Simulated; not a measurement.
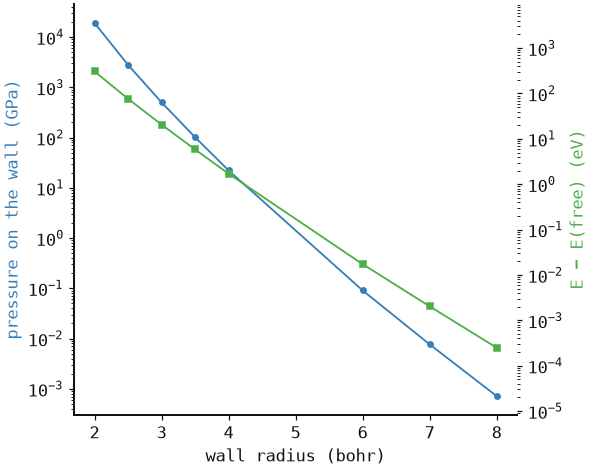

Es²⁺ (Z = 99, 97 electrons) in the configuration [Rn] 5f11 (high spin). It is put inside a hard spherical wall of varying radius. Method: scalar-relativistic Kohn-Sham, PBEsol, spin-polarised, spherical densities, point nucleus; computed with the in-house radial solver. The plot shows the pressure on the wall (left axis) and the energy above the free species (right axis).

### How do pressure and energy grow as the wall closes in?

The pressure grows from 0.00071 GPa at 8 bohr through 22 GPa at 4 bohr to 19000 GPa at 2 bohr, and the energy above the free species from 0.000249 eV through 1.71 eV to 306.0 eV. The pressure is −dE/dV with V = 4πR³/3.

Run times: 11 timed runs behind this took 0.26 to 0.34 s of wall time each (median 0.31 s), on one thread (processor not recorded).
